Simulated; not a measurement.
**Geometry relaxation of Mg4O (part 3 of 5)**

Continued. System: Mg4O (slab, 15 atoms in the cell). Method: DFT PBE+D3(BJ), scalar-relativistic, plane waves, PAW, no spin polarisation; cutoff 420 eV, 3×4×1 k-mesh, Gaussian smearing of 0.1 eV. The structure derives from an entry of the Crystallography Open Database. The input holds or restrains some coordinates. It belongs to a series of runs on one base structure; here: 1 O3 a cell, tilted, over a hollow Mg-Mg-Mg site.

Geometry of the input (Å; fractional positions):
```
6.2975  0.0000  0.0000
0.0000  5.0546  0.0000
0.0000  0.0000  25.8904
Mg 0.5000  0.7500  0.3090
Mg 0.0000  0.7500  0.3090
Mg 0.7500  0.2500  0.3441
Mg 0.2500  0.2500  0.3441
Mg 0.7500  0.7500  0.4143
Mg 0.2500  0.7500  0.4143
Mg 0.0000  0.2500  0.4465
Mg 0.5000  0.2500  0.4465
Mg 0.0000  0.7500  0.5212
Mg 0.5000  0.7500  0.5212
Mg 0.2500  0.2500  0.5504
Mg 0.7500  0.2500  0.5504
O  0.0000  0.0833  0.6222
O  0.0256  -0.0718  0.6647
O  0.2055  -0.1187  0.6812
```

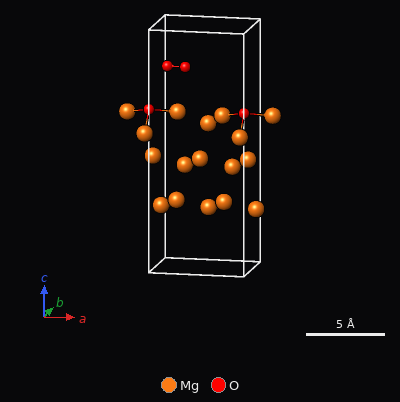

*The geometry at step 7 of the log (ball-and-stick view of the cell of the calculation, with the vacuum cut short, seen slightly off an axis).*

Output, continued
```
  k-point 1: bands = ["-76.2167", "-76.2023", "-76.1440", "-76.0434", "-76.0161", "-76.0057", "-75.9661", "-75.9256", "-75.8256", "-75.5290", "-75.5150", "-75.2992", "-43.0041", "-42.9879", "-42.9871", "-42.9642", "-42.9520", "-42.9504", "-42.9290", "-42.8942", "-42.8204", "-42.8082", "-42.7963", "-42.7914", "-42.7809", "-42.7717", "-42.7684", "-42.7649", "-42.7532", "-42.7497", "-42.7332", "-42.7170", "-42.7093", "-42.6951", "-42.6790", "-42.6651", "-42.6048", "-42.5937", "-42.5444", "-42.3779", "-42.3290", "-42.2935", "-42.2692", "-42.2212", "-42.1977", "-42.1025", "-42.0536", "-42.0210", "-18.8372", "-18.2693", "-17.7948", "-6.1537", "-5.8503", "-5.3511", "-5.0472", "-4.7012", "-4.3510", "-3.7880", "-3.6424", "-3.4504", "-3.3715", "-3.0236", "-2.8797", "-2.3354", "-2.2320", "-1.6009", "-0.8805", "-0.5085", "-0.2385", "-0.0085", "0.5365", "0.7359", "1.0493", "1.7924", "2.1079", "2.3580", "2.4370", "2.5591", "2.6703", "2.8373", "2.9568", "3.3716", "3.5691", "3.6540"]
  k-point 2: bands = ["-76.2167", "-76.2023", "-76.1440", "-76.0434", "-76.0161", "-76.0057", "-75.9661", "-75.9256", "-75.8256", "-75.5289", "-75.5151", "-75.2992", "-43.0042", "-42.9880", "-42.9871", "-42.9641", "-42.9522", "-42.9504", "-42.9290", "-42.8941", "-42.8204", "-42.8083", "-42.7964", "-42.7915", "-42.7810", "-42.7715", "-42.7678", "-42.7649", "-42.7535", "-42.7498", "-42.7332", "-42.7168", "-42.7091", "-42.6950", "-42.6795", "-42.6647", "-42.6049", "-42.5936", "-42.5444", "-42.3783", "-42.3284", "-42.2924", "-42.2693", "-42.2234", "-42.1968", "-42.1024", "-42.0537", "-42.0211", "-18.7891", "-18.3169", "-17.7927", "-5.9686", "-5.4724", "-5.2061", "-5.0693", "-4.8355", "-4.6614", "-4.1443", "-3.6389", "-3.5593", "-3.4172", "-2.9378", "-2.6334", "-2.4779", "-1.4096", "-1.3387", "-1.2695", "-1.1547", "-0.7354", "-0.1659", "0.5103", "0.6953", "0.9928", "1.1130", "1.3616", "1.5938", "2.0570", "2.8152", "3.0523", "3.2585", "3.3925", "3.6413", "3.9662", "4.0333"]
  k-point 6: bands = ["-76.2166", "-76.2023", "-76.1440", "-76.0434", "-76.0160", "-76.0057", "-75.9661", "-75.9256", "-75.8256", "-75.5290", "-75.5150", "-75.2992", "-43.0041", "-42.9879", "-42.9871", "-42.9641", "-42.9508", "-42.9481", "-42.9327", "-42.8942", "-42.8204", "-42.8079", "-42.7957", "-42.7913", "-42.7808", "-42.7689", "-42.7675", "-42.7648", "-42.7539", "-42.7528", "-42.7337", "-42.7172", "-42.7096", "-42.6950", "-42.6789", "-42.6644", "-42.6049", "-42.5945", "-42.5444", "-42.3779", "-42.3290", "-42.2935", "-42.2692", "-42.2212", "-42.1976", "-42.1025", "-42.0536", "-42.0211", "-18.8328", "-18.2427", "-17.8314", "-5.8845", "-5.6068", "-5.3205", "-4.9713", "-4.7595", "-4.2958", "-4.1293", "-3.9825", "-3.6933", "-3.4624", "-3.1625", "-3.0685", "-2.6174", "-2.0976", "-1.4549", "-1.1056", "-0.5023", "0.0060", "0.1372", "0.5647", "0.8986", "1.3120", "1.6490", "2.3774", "2.4592", "2.7573", "2.9217", "3.0273", "3.1493", "3.5438", "3.6974", "3.8297", "3.9856"]
--- Relaxed structure (45 steps of the walk, 45 accepted, 0 SCFs on fresh bases) ---
  F+E_penalty+E_count = -24792.97798358 eV   max|allowed force component| = 1.377e-2 eV/Å
  atoms:
    - { symbol: Mg, position: [0.5, 0.75, 0.3089952745] }
    - { symbol: Mg, position: [0.0, 0.75, 0.3089952745] }
    - { symbol: Mg, position: [0.75, 0.25, 0.3441035579999999] }
    - { symbol: Mg, position: [0.25, 0.25, 0.3441035579999999] }
    - { symbol: Mg, position: [0.75, 0.75, 0.4143201251] }
    - { symbol: Mg, position: [0.25, 0.75, 0.4143201251] }
    - { symbol: Mg, position: [0.004622956500072774, 0.23051924531546814, 0.45287395892684307] }
    - { symbol: Mg, position: [0.4912806428971527, 0.26620264429248247, 0.4487011137168425] }
    - { symbol: Mg, position: [0.07201909419952594, 0.6225813554079289, 0.5347884953193812] }
    - { symbol: Mg, position: [0.5765812443499957, 0.6045890257579811, 0.5807971966833358] }
    - { symbol: Mg, position: [0.11983591692408044, 0.05058691626939274, 0.5877710820593245] }
    - { symbol: Mg, position: [0.7181190175672602, 0.10458636546839806, 0.5401926307451339] }
    - { symbol: O, position: [0.01239106209353217, 0.25290465366967485, 0.5298150793036819] }
    - { symbol: O, position: [-0.15427162914620057, -0.19119085484823342, 0.5775652370085721] }
    - { symbol: O, position: [0.305887853868873, -0.2358708487783495, 0.576755227619018] }
```

Trajectory as extended XYZ (Å, eV, eV/Å), 45 frames, from step=1 to step=45
```
15
Lattice="6.2975 0.0000 0.0000 0.0000 5.0546 0.0000 0.0000 0.0000 25.8904" Properties=species:S:1:pos:R:3:forces:R:3 step=1 energy=-24780.62098
Mg    3.1488    3.7909    8.0000    0.0078   0.0116   0.0484
Mg    0.0000    3.7909    8.0000   -0.0085   0.0096   0.0037
Mg    4.7231    1.2636    8.9090   -0.0057  -0.0275  -0.2236
Mg    1.5744    1.2636    8.9090    0.0018  -0.0180  -0.2083
Mg    4.7231    3.7909   10.7269   -0.0331   0.0041   0.1291
Mg    1.5744    3.7909   10.7269    0.0307  -0.0062   0.1232
Mg    0.0000    1.2636   11.5608    0.0063  -0.0070   0.1124
Mg    3.1488    1.2636   11.5608   -0.0132   0.0006  -0.0184
Mg    0.0000    3.7909   13.4932   -0.0119  -0.0191   0.0542
Mg    3.1488    3.7909   13.4932    0.0066  -0.0514  -0.0325
Mg    1.5744    1.2636   14.2496   -0.2717  -0.2062   0.7793
Mg    4.7231    1.2636   14.2496    0.1963  -0.1600   0.6082
O     0.0000    0.4212   16.1096    0.5800   1.4890  -2.6416
O     0.1612   -0.3628   17.2092   -2.8775  -1.0138   1.2168
O     1.2944   -0.6002   17.6372    2.3915  -0.0057   0.0492
15
Lattice="6.2975 0.0000 0.0000 0.0000 5.0546 0.0000 0.0000 0.0000 25.8904" Properties=species:S:1:pos:R:3:forces:R:3 step=2 energy=-24781.30743
Mg    3.1488    3.7909    8.0000    0.0072   0.0075   0.0377
Mg    0.0000    3.7909    8.0000   -0.0072   0.0095  -0.0206
Mg    4.7231    1.2636    8.9090    0.0064  -0.0269  -0.1835
Mg    1.5744    1.2636    8.9090   -0.0118  -0.0221  -0.1645
Mg    4.7231    3.7909   10.7269   -0.0248  -0.0079   0.1482
Mg    1.5744    3.7909   10.7269    0.0204  -0.0164   0.1411
Mg    0.0020    1.2578   11.6148    0.0087  -0.0080   0.1373
Mg    3.1449    1.2586   11.5870   -0.0118  -0.0041   0.0589
Mg   -0.0011    3.7695   13.5240    0.0007  -0.0009   0.0675
Mg    3.1486    3.7671   13.5086    0.0037  -0.0453  -0.0038
Mg    1.5744    1.2346   14.4039   -0.3290  -0.2613   0.7949
Mg    4.7245    1.2391   14.3727    0.3002  -0.2168   0.6546
O     0.0392    0.4446   15.9182    0.1857   1.4480  -3.0217
O     0.1294   -0.2701   17.1130   -1.3102  -0.7935   1.5097
O     1.2945   -0.5728   17.4898    1.1581  -0.0619  -0.1553
15
Lattice="6.2975 0.0000 0.0000 0.0000 5.0546 0.0000 0.0000 0.0000 25.8904" Properties=species:S:1:pos:R:3:forces:R:3 step=3 energy=-24781.80143
Mg    3.1488    3.7909    8.0000    0.0047   0.0039   0.0325
Mg    0.0000    3.7909    8.0000   -0.0037   0.0122  -0.0292
Mg    4.7231    1.2636    8.9090    0.0175  -0.0265  -0.1365
Mg    1.5744    1.2636    8.9090   -0.0241  -0.0236  -0.1149
Mg    4.7231    3.7909   10.7269   -0.0065  -0.0164   0.1834
Mg    1.5744    3.7909   10.7269    0.0020  -0.0250   0.1747
Mg    0.0039    1.2530   11.6778    0.0021   0.0033   0.0708
Mg    3.1428    1.2541   11.6185   -0.0052  -0.0112   0.0447
Mg    0.0003    3.7582   13.5604   -0.0005   0.0829   0.0908
Mg    3.1505    3.7530   13.5244    0.0024  -0.0235  -0.0056
Mg    1.6196    1.2311   14.4925   -0.4415  -0.2490   0.6686
Mg    4.6861    1.2327   14.4582    0.4753  -0.2206   0.5706
O     0.0208    0.4687   15.7391   -0.0468   1.2908  -2.9391
O     0.1227   -0.2028   16.9936   -0.7156  -0.7725   1.6324
O     1.3156   -0.5356   17.2997    0.7362  -0.0250  -0.2413
15
Lattice="6.2975 0.0000 0.0000 0.0000 5.0546 0.0000 0.0000 0.0000 25.8904" Properties=species:S:1:pos:R:3:forces:R:3 step=4 energy=-24782.31998
Mg    3.1488    3.7909    8.0000    0.0035   0.0126   0.0227
Mg    0.0000    3.7909    8.0000   -0.0023   0.0211  -0.0320
Mg    4.7231    1.2636    8.9090    0.0244  -0.0328  -0.1189
Mg    1.5744    1.2636    8.9090   -0.0303  -0.0298  -0.0923
Mg    4.7231    3.7909   10.7269    0.0102  -0.0174   0.2161
Mg    1.5744    3.7909   10.7269   -0.0136  -0.0280   0.2065
Mg    0.0051    1.2542   11.7079    0.0039   0.0306   0.0277
Mg    3.1417    1.2491   11.6453   -0.0035  -0.0279   0.1099
Mg    0.0016    3.7677   13.5858    0.0061   0.0913   0.0929
Mg    3.1523    3.7381   13.5386   -0.0021  -0.0672   0.0295
Mg    1.5699    1.2021   14.6027    0.4270   0.0947   0.1850
Mg    4.7518    1.2044   14.5578   -0.3816   0.1362   0.0615
O    -0.0007    0.4913   15.5474   -0.2306   0.4828  -1.8550
O     0.1089   -0.1558   16.9308    0.6000  -0.8955   1.5310
O     1.3341   -0.5059   17.1804   -0.4089   0.2296  -0.3867
15
Lattice="6.2975 0.0000 0.0000 0.0000 5.0546 0.0000 0.0000 0.0000 25.8904" Properties=species:S:1:pos:R:3:forces:R:3 step=5 energy=-24782.78423
Mg    3.1488    3.7909    8.0000    0.0014   0.0115   0.0091
Mg    0.0000    3.7909    8.0000   -0.0004   0.0224  -0.0154
Mg    4.7231    1.2636    8.9090    0.0342  -0.0312  -0.1058
Mg    1.5744    1.2636    8.9090   -0.0379  -0.0299  -0.0829
Mg    4.7231    3.7909   10.7269    0.0379  -0.0140   0.2730
Mg    1.5744    3.7909   10.7269   -0.0468  -0.0264   0.2505
Mg    0.0061    1.2654   11.7333   -0.0048   0.0700  -0.0143
Mg    3.1394    1.2423   11.6731    0.0026  -0.0373   0.0672
Mg    0.0014    3.7989   13.6177   -0.0066   0.3436   0.3132
Mg    3.1498    3.7303   13.5442   -0.0307  -0.0445   0.0003
Mg    1.6326    1.2207   14.6602    0.0725   0.0411   0.2193
Mg    4.6808    1.2307   14.5882   -0.3334   0.2177  -0.0454
O    -0.0354    0.4779   15.3563   -0.1396   0.0350  -1.7054
O     0.1330   -0.1939   16.9259    0.6772  -0.5791   0.8582
O     1.3633   -0.4908   17.0756   -0.2237   0.0213  -0.0210
15
Lattice="6.2975 0.0000 0.0000 0.0000 5.0546 0.0000 0.0000 0.0000 25.8904" Properties=species:S:1:pos:R:3:forces:R:3 step=6 energy=-24783.24841
Mg    3.1488    3.7909    8.0000   -0.0033   0.0075  -0.0189
Mg    0.0000    3.7909    8.0000    0.0034   0.0108   0.0013
Mg    4.7231    1.2636    8.9090    0.0325  -0.0254  -0.0968
Mg    1.5744    1.2636    8.9090   -0.0326  -0.0259  -0.0871
Mg    4.7231    3.7909   10.7269    0.0647  -0.0118   0.3236
Mg    1.5744    3.7909   10.7269   -0.0818  -0.0275   0.2969
Mg    0.0059    1.2803   11.7421   -0.0109   0.1224  -0.0097
Mg    3.1377    1.2366   11.6884    0.0064  -0.0391   0.0327
Mg   -0.0010    3.8503   13.6631   -0.0308   0.5056   0.4508
Mg    3.1432    3.7256   13.5457   -0.0579  -0.0401  -0.0213
Mg    1.6558    1.2323   14.6987   -0.1643  -0.0127   0.2524
Mg    4.6323    1.2603   14.5921   -0.1514   0.1997   0.0135
O    -0.0564    0.4472   15.1678   -0.0185  -0.1943  -1.8485
O     0.1683   -0.2391   16.9504    0.0233  -0.3707   0.7147
O     1.3896   -0.4973   17.0511    0.4226  -0.0992  -0.0029
15
Lattice="6.2975 0.0000 0.0000 0.0000 5.0546 0.0000 0.0000 0.0000 25.8904" Properties=species:S:1:pos:R:3:forces:R:3 step=7 energy=-24783.72179
Mg    3.1488    3.7909    8.0000   -0.0007   0.0009  -0.0399
Mg    0.0000    3.7909    8.0000    0.0003  -0.0093   0.0030
Mg    4.7231    1.2636    8.9090    0.0238  -0.0093  -0.0964
Mg    1.5744    1.2636    8.9090   -0.0245  -0.0164  -0.0947
Mg    4.7231    3.7909   10.7269    0.0815  -0.0091   0.3420
Mg    1.5744    3.7909   10.7269   -0.1088  -0.0230   0.3167
Mg    0.0049    1.2973   11.7523   -0.0118   0.1412  -0.0017
Mg    3.1359    1.2329   11.6967    0.0107  -0.0344   0.0223
Mg   -0.0072    3.8954   13.6968   -0.0384   0.3162   0.2758
Mg    3.1333    3.7251   13.5437   -0.0734  -0.0618  -0.0123
Mg    1.6523    1.2372   14.7331   -0.1989  -0.0869   0.3423
Mg    4.6088    1.2828   14.5993   -0.2375   0.2625   0.0423
O    -0.0757    0.4260   14.9734    0.1811  -0.1598  -1.5710
O     0.1963   -0.2845   16.9926    0.0789  -0.3407   0.6869
O     1.4333   -0.5028   17.0212    0.3201   0.0282  -0.2136
15
Lattice="6.2975 0.0000 0.0000 0.0000 5.0546 0.0000 0.0000 0.0000 25.8904" Properties=species:S:1:pos:R:3:forces:R:3 step=8 energy=-24784.06703
Mg    3.1488    3.7909    8.0000    0.0027  -0.0050  -0.0437
Mg    0.0000    3.7909    8.0000   -0.0030  -0.0247  -0.0014
Mg    4.7231    1.2636    8.9090    0.0201   0.0019  -0.0990
Mg    1.5744    1.2636    8.9090   -0.0220  -0.0055  -0.0974
Mg    4.7231    3.7909   10.7269    0.0795  -0.0074   0.3365
Mg    1.5744    3.7909   10.7269   -0.1145  -0.0160   0.3157
Mg    0.0040    1.3148   11.7600   -0.0072   0.1153   0.0505
Mg    3.1355    1.2277   11.7044    0.0064  -0.0277   0.0097
Mg   -0.0136    3.9263   13.7205   -0.0066  -0.6998  -0.4348
Mg    3.1213    3.7177   13.5437   -0.0803  -0.0565   0.0046
Mg    1.6466    1.2294   14.7855   -0.1938  -0.1886   0.4617
Mg    4.5857    1.3094   14.6147   -0.1066   0.1646   0.1107
O    -0.0841    0.4080   14.7748    0.1040   0.8009  -0.6160
O     0.2185   -0.3250   17.0727    0.2762  -0.2313   0.3979
O     1.4738   -0.4865   16.9682    0.0448   0.1794  -0.3952
15
Lattice="6.2975 0.0000 0.0000 0.0000 5.0546 0.0000 0.0000 0.0000 25.8904" Properties=species:S:1:pos:R:3:forces:R:3 step=9 energy=-24784.41534
Mg    3.1488    3.7909    8.0000    0.0057  -0.0055  -0.0528
Mg    0.0000    3.7909    8.0000   -0.0069  -0.0280  -0.0151
Mg    4.7231    1.2636    8.9090    0.0157   0.0019  -0.0913
Mg    1.5744    1.2636    8.9090   -0.0216  -0.0007  -0.0884
Mg    4.7231    3.7909   10.7269    0.0658  -0.0203   0.3267
Mg    1.5744    3.7909   10.7269   -0.1166  -0.0261   0.3103
Mg    0.0029    1.3173   11.7806   -0.0061   0.0397   0.1700
Mg    3.1318    1.2235   11.7178    0.0069  -0.0199  -0.0047
Mg   -0.0275    3.8935   13.7014    0.0161  -0.8091  -0.4319
Mg    3.1021    3.7085   13.5495   -0.0777  -0.0536   0.0368
Mg    1.6352    1.2106   14.8769   -0.2134  -0.4127   0.6467
Mg    4.5718    1.3246   14.6554   -0.3518   0.2179   0.1359
O    -0.1005    0.4530   14.5906    0.3480   0.9151  -0.4732
O     0.2766   -0.3472   17.1468    1.0516  -0.1017  -0.2123
O     1.5348   -0.4258   16.8003   -0.7162   0.3024  -0.2560
15
Lattice="6.2975 0.0000 0.0000 0.0000 5.0546 0.0000 0.0000 0.0000 25.8904" Properties=species:S:1:pos:R:3:forces:R:3 step=10 energy=-24784.82417
Mg    3.1488    3.7909    8.0000    0.0096  -0.0029  -0.0694
Mg    0.0000    3.7909    8.0000   -0.0118  -0.0237  -0.0359
Mg    4.7231    1.2636    8.9090    0.0052  -0.0028  -0.0769
Mg    1.5744    1.2636    8.9090   -0.0152  -0.0014  -0.0709
Mg    4.7231    3.7909   10.7269    0.0514  -0.0469   0.3241
Mg    1.5744    3.7909   10.7269   -0.1190  -0.0496   0.3118
Mg    0.0023    1.3122   11.8099   -0.0113  -0.0733   0.3897
Mg    3.1270    1.2186   11.7331    0.0075  -0.0080  -0.0328
Mg   -0.0403    3.8387   13.6754    0.0023  -0.1533  -0.0569
Mg    3.0806    3.6961   13.5605   -0.0695  -0.0272   0.0636
Mg    1.6378    1.1756   14.9931   -0.5722  -0.6600   0.6164
Mg    4.5429    1.3405   14.6961   -0.1906   0.0659   0.1562
O    -0.1107    0.5285   14.4109    0.5865   0.6337  -0.7728
O     0.3412   -0.3507   17.1509    1.1857   0.0851  -0.6799
O     1.5831   -0.3541   16.6438   -0.8583   0.2642  -0.0668
15
Lattice="6.2975 0.0000 0.0000 0.0000 5.0546 0.0000 0.0000 0.0000 25.8904" Properties=species:S:1:pos:R:3:forces:R:3 step=11 energy=-24785.19905
Mg    3.1488    3.7909    8.0000    0.0153   0.0029  -0.0857
Mg    0.0000    3.7909    8.0000   -0.0172  -0.0151  -0.0577
Mg    4.7231    1.2636    8.9090   -0.0084  -0.0096  -0.0602
Mg    1.5744    1.2636    8.9090   -0.0035  -0.0059  -0.0478
Mg    4.7231    3.7909   10.7269    0.0438  -0.0711   0.3305
Mg    1.5744    3.7909   10.7269   -0.1197  -0.0725   0.3224
Mg    0.0022    1.3069   11.8513   -0.0102  -0.1661   0.6067
Mg    3.1244    1.2141   11.7432    0.0082   0.0023  -0.0514
Mg   -0.0446    3.8127   13.6670   -0.0257   0.1756   0.0957
Mg    3.0656    3.6820   13.5745   -0.0504  -0.0107   0.0924
Mg    1.6203    1.1227   15.0883   -0.6465  -0.3043   0.0478
Mg    4.5317    1.3459   14.7293    0.0594  -0.1135   0.1082
O    -0.0990    0.6090   14.2336    0.5393   0.5425  -0.7942
O     0.3791   -0.3382   17.0882    0.3667   0.1649  -0.5237
O     1.6058   -0.3013   16.5353   -0.1489  -0.1204   0.0165
15
Lattice="6.2975 0.0000 0.0000 0.0000 5.0546 0.0000 0.0000 0.0000 25.8904" Properties=species:S:1:pos:R:3:forces:R:3 step=12 energy=-24785.50190
Mg    3.1488    3.7909    8.0000    0.0210   0.0094  -0.1011
Mg    0.0000    3.7909    8.0000   -0.0216  -0.0075  -0.0787
Mg    4.7231    1.2636    8.9090   -0.0138  -0.0150  -0.0390
Mg    1.5744    1.2636    8.9090    0.0024  -0.0093  -0.0190
Mg    4.7231    3.7909   10.7269    0.0605  -0.0956   0.3532
Mg    1.5744    3.7909   10.7269   -0.1328  -0.0989   0.3466
Mg    0.0026    1.2897   11.9365    0.0134  -0.1022   0.5432
Mg    3.1253    1.2122   11.7447    0.0116   0.0083  -0.0567
Mg   -0.0417    3.8324   13.6727   -0.0552   0.1580   0.1411
Mg    3.0606    3.6727   13.5902   -0.0169  -0.0133   0.1193
Mg    1.5836    1.0931   15.1031   -0.3446   0.2115  -0.3193
Mg    4.5495    1.3351   14.7480    0.0863  -0.1544   0.0900
O    -0.0650    0.7039   14.0667    0.3208   0.3712  -0.6224
O     0.3827   -0.3223   17.0161   -0.2877   0.2252  -0.3842
O     1.6109   -0.2980   16.4640    0.3629  -0.4867   0.0239
```

Cost: the PBE+D3(BJ) relaxation behind this (15 atoms in its input) took 13 min on 4 threads of Arm Neoverse V1, with a peak memory of 1.7 GiB. Launch command: `dft run input.yaml --threads 4 --pin off --max-ram 10240MiB --backend cpu --events-out ev --progress --plain --runs-dir out`. The host was shared, and the program was a development build.
